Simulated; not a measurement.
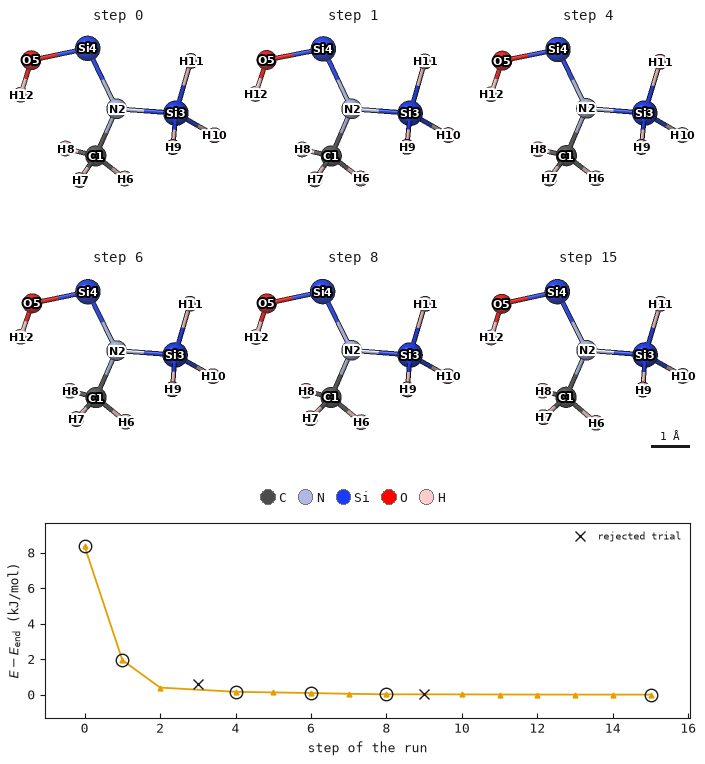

Frames of a relaxation of CH$_{7}$NOSi$_{2}$, marked on the history of the run. The picture is a ball-and-stick view, seen at a tilt.

The start comes from PBE-D4/def2-SVP.

These are results of an electronic-structure code, RKS PBE0-D4/def2-TZVP, not measurements.

Input file:
```yaml
crystal:
  periodic: [false, false, false]
  atoms:
    - {symbol: C, position_ang: [-1.087206, 0.244505, 0.411615]}
    - {symbol: N, position_ang: [0.205959, -0.098316, -0.180543]}
    - {symbol: Si, position_ang: [1.550123, -0.334003, 0.952793]}
    - {symbol: Si, position_ang: [0.555226, -0.268686, -1.917429]}
    - {symbol: O, position_ang: [-0.906423, 0.145667, -2.655579]}
    - {symbol: H, position_ang: [-1.313975, -0.385551, 1.300113]}
    - {symbol: H, position_ang: [-1.138971, 1.307855, 0.737378]}
    - {symbol: H, position_ang: [-1.918451, 0.072002, -0.307251]}
    - {symbol: H, position_ang: [1.825822, 0.926085, 1.733449]}
    - {symbol: H, position_ang: [1.210753, -1.419727, 1.941820]}
    - {symbol: H, position_ang: [2.756777, -0.711748, 0.144862]}
    - {symbol: H, position_ang: [-1.662733, 0.466715, -2.127228]}
basis:
  gaussian: {orbitals: def2-TZVP}
hamiltonian: {xc: pbe0, dispersion: d4}
relax: {f_tol: 0.005, max_steps: 150}
```

Run as
```bash
dft run in.yaml --threads 4 --pin off --events-out ev --progress --plain --max-ram 10444MiB
```

> What happens along the run?

After 13 accepted moves (15 points after the start) the energy has fallen by 8.35 kJ/mol. The largest force component goes from 1 to 0.0012 eV/Å. The line search rejected the trial steps at points 3, 9 of the run, counted from 0. The forces were under the threshold at step 10 (counted from 0), but the run went on from there. The largest move after the best rigid fit is that of H8, 0.24 Å. By element the largest moves are H 0.24 Å, O 0.08 Å, Si 0.05 Å, C 0.02 Å, N 0.01 Å. Near-neighbour distances that change, for instance: N2–Si4 1.780 → 1.739 Å, Si4–O5 1.689 → 1.654 Å, N2–Si3 1.774 → 1.742 Å, Si3–H10 1.507 → 1.489 Å. From step 0 to 1: H8 moves most (0.05 Å), energy −6.41 kJ/mol. From step 1 to 4: H6 moves most (0.03 Å), energy −1.79 kJ/mol. From step 4 to 6: H7 moves most (0.09 Å), energy −0.07 kJ/mol. From step 6 to 8: H8 moves most (0.04 Å), energy −0.07 kJ/mol. From step 8 to 15: H7 moves most (0.06 Å), energy −0.02 kJ/mol.

Run time: the PBE0-D4/def2-TZVP relaxation behind this (12 atoms in its input) took 47 s on 4 threads of Arm Neoverse V2. The host was shared with other jobs. The program was a development build.
